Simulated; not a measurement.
# I(V) of Re(0001) + 4 layers Pt(111) / 4.0 Å vacuum / Re(0001), part 2 of 2

How does Re(0001) + 4 layers Pt(111) / 4.0 Å vacuum / Re(0001) conduct as the bias rises, and where does the voltage fall?

unnamed code; plane-wave DFT, PBE, PAW files; density and current solved under bias between two reservoirs (Landauer), atoms on ideal sites; PAW set soft_1.

So far: The structure; Current against voltage.

## (2) Current against voltage (continued)

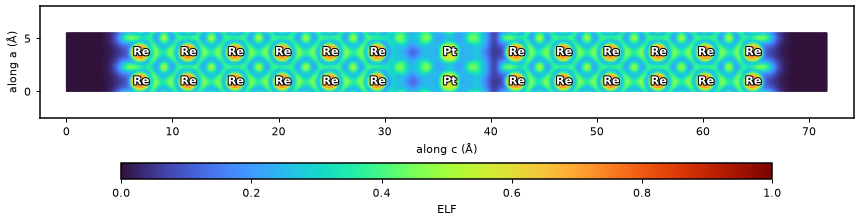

ELF in the ca plane at fractional y = 0.667, with atoms of Re and Pt within 0.2 Å of it. It is the smooth field of the valence electrons, not physical close to the nuclei.

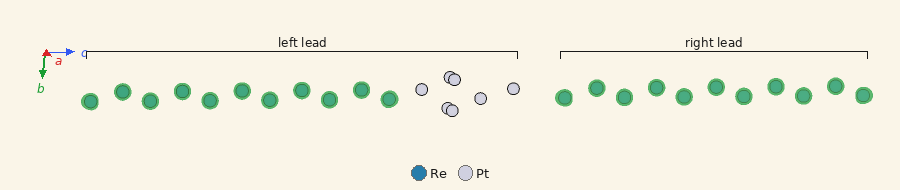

Surface of ELF = 0.66.

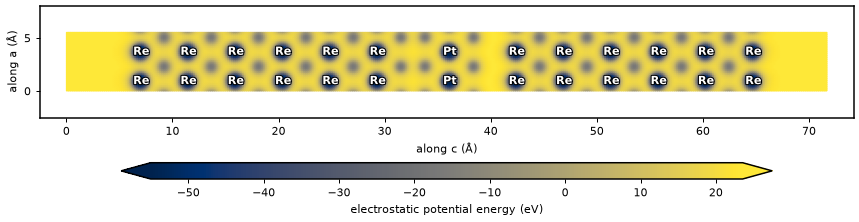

Electrostatic potential energy in the ca plane at fractional y = 0.667, with atoms of Re and Pt within 0.2 Å of it. With pseudopotentials it is smooth inside the atoms' cores, unlike the true potential.

The biased cycles converged, and the potential of a lead differs from one period to the next by at most 125 meV, more than the few hundredths of an eV wanted.

By hand: at 1 V the transmission averages 0.139 per spin between −V/2 and V/2, so I ≈ G0 T V = 7.748×10⁻⁵ S × 0.139 × 1 V = 1.1e-5 A, against 1.1e-5 A from the program's sum.

## (3) Differences of the sweep

This step: plane-wave DFT, PBE, PAW files; density and current solved under bias between two reservoirs (Landauer), differences of the sweep; PAW set soft_1.

The dI/dV by differences by bias:

| bias (V) | dI/dV by differences (G0 a cell) |
| --- | --- |
| -0.750 | 0.0875 |
| -0.250 | 0.118 |
| 0.250 | 0.134 |
| 0.750 | 0.141 |

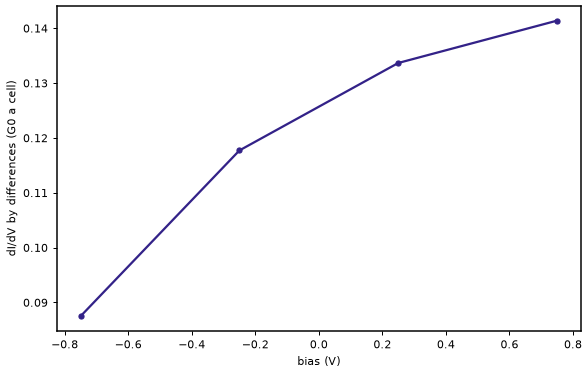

dI/dV by differences against bias.

Rectification, by row:

| \|V\| (V) | I(+V) / \|I(-V)\| |
| --- | --- |
| 0.5 | 1.135 |
| 1 | 1.34 |

## (4) The same junction, with changed settings

The same run once more with an input made wrong on purpose.

This step: plane-wave DFT, PBE, PAW files; density and current solved under bias between two reservoirs (Landauer), atoms on ideal sites; changed: accuracy = "many".

input.yaml

```yaml
crystal:
  lattice:
    - [2.7608, 0.0, 0.0]
    - [-1.3804, 2.3909229348, 0.0]
    - [0.0, 0.0, 71.6923855848]
  atoms:
    - { symbol: Re, position: [0.3333333333, 0.6666666667, 0.0976393789] }
    - { symbol: Re, position: [0.6666666667, 0.3333333333, 0.1287319417] }
    - { symbol: Re, position: [0.3333333333, 0.6666666667, 0.1598245045] }
    - { symbol: Re, position: [0.6666666667, 0.3333333333, 0.1909170672] }
    - { symbol: Re, position: [0.3333333333, 0.6666666667, 0.22200963] }
    - { symbol: Re, position: [0.6666666667, 0.3333333333, 0.2531021928] }
    - { symbol: Re, position: [0.3333333333, 0.6666666667, 0.2841947556] }
    - { symbol: Re, position: [0.6666666667, 0.3333333333, 0.3152873184] }
    - { symbol: Re, position: [0.3333333333, 0.6666666667, 0.3463798812] }
    - { symbol: Re, position: [0.6666666667, 0.3333333333, 0.377472444] }
    - { symbol: Re, position: [0.3333333333, 0.6666666667, 0.4085650067] }
    - { symbol: Pt, position: [0.6666666667, 0.3333333333, 0.440044113] }
    - { symbol: Pt, position: [0.0, 0.0, 0.4719097628] }
    - { symbol: Pt, position: [0.3333333333, 0.6666666667, 0.5037754127] }
    - { symbol: Pt, position: [0.6666666667, 0.3333333333, 0.5356410625] }
    - { symbol: Re, position: [0.3333333333, 0.6666666667, 0.5914349933] }
    - { symbol: Re, position: [0.6666666667, 0.3333333333, 0.622527556] }
    - { symbol: Re, position: [0.3333333333, 0.6666666667, 0.6536201188] }
    - { symbol: Re, position: [0.6666666667, 0.3333333333, 0.6847126816] }
    - { symbol: Re, position: [0.3333333333, 0.6666666667, 0.7158052444] }
    - { symbol: Re, position: [0.6666666667, 0.3333333333, 0.7468978072] }
    - { symbol: Re, position: [0.3333333333, 0.6666666667, 0.77799037] }
    - { symbol: Re, position: [0.6666666667, 0.3333333333, 0.8090829328] }
    - { symbol: Re, position: [0.3333333333, 0.6666666667, 0.8401754955] }
    - { symbol: Re, position: [0.6666666667, 0.3333333333, 0.8712680583] }
    - { symbol: Re, position: [0.3333333333, 0.6666666667, 0.9023606211] }
kpoints:
  mp_grid: { grid: [8, 8, 1] }
hamiltonian:
  xc: pbe
  pseudopotentials: { kind: paw, paw: { folder: soft_1 } }
scf:
  occupations: { method: fermi_dirac, width: 0.1 }
  max_iter: 80
output:
  current_voltage:
    leads: [[4, 6], [19, 21]]
    bias: [0.5, -0.5, 1.0, -1.0]
    kmesh: [24, 24]
    de: 0.036
    electrode_ends: [14, 15]
  write_potential: true
  write_density: true
  volumetric_format: npy
accuracy: many
```

On the command line:

```sh
$ dft run input.yaml --threads 4 --pin off --max-ram 15360MiB --backend cpu --events-out ev --progress --plain --runs-dir out
```

Numbers of over 12 decimals in the logs are rounded to 6 here.

The log of the run:

```text
Error: YAML parse error: error: line 51 column 1: unknown variant `many`, expected one of low, medium, high
  --> <input>:51:1
   |
49 |   write_density: true
50 |   volumetric_format: npy
51 | accuracy: many
   | ^ unknown variant `many`, expected one of low, medium, high
```

Run time: 0.02 s. Hardware: 4 threads of Arm Neoverse V1, shared host; peak memory 0.023 GiB.

The program refused the input before any cycle.

The program's message: “Error: YAML parse error: error: line 51 column 1: unknown variant `many`, expected one of low, medium, high”

The change that led to it: accuracy = "many".

## (5) Summary of results

```
conductance at 0 V        : 1.5e14 S/m²
current density at -1 V   : -1.20e14 A/m²
current density at -0.5 V : -6.91e13 A/m²
current density at 0.5 V  : 7.84e13 A/m²
current density at 1 V    : 1.61e14 A/m²
voltage drop at 1 V       : 0.890 V
```

**Reading.** The junction passes 1.6e14 A/m² at 1 V and has a conductance of 1.5e14 S/m² at 0 V. With 0.13 G0 per surface cell the junction lies between tunnelling and contact. 89.0 % of the bias falls between the cuts in the two leads at 1 V, the rest at the reservoirs. From 0.5 to 1 V in size, I/V changes by a factor of 1.0 on the positive branch (near linear) and 0.87 on the negative one (near linear). At ±1 V the current is 1.3 times larger when the lower lead has the higher Fermi level, and the half mesh gives the same sense (1.4). The leads' potential fails to repeat by up to 125 meV, more than the few hundredths of an eV wanted. On every other k-point the current differs by up to 13 % (at 0.5 V), so the mesh isn't converged. Spin-orbit coupling is left out, which matters for Pt and Re. Pt(111) is compressed by 0.44 % in plane to fit Re(0001), at its own atomic volume.

[Logs are printed without paths, hosts, clocks, repeated set-up lines and the standing remarks that a program may print on its own settings, such as how far it seeks lower states.]

[Hosts, paths, dates, database ids (printed as entryN), source tags and the programs' standing remarks are cut or masked in the printed files.]
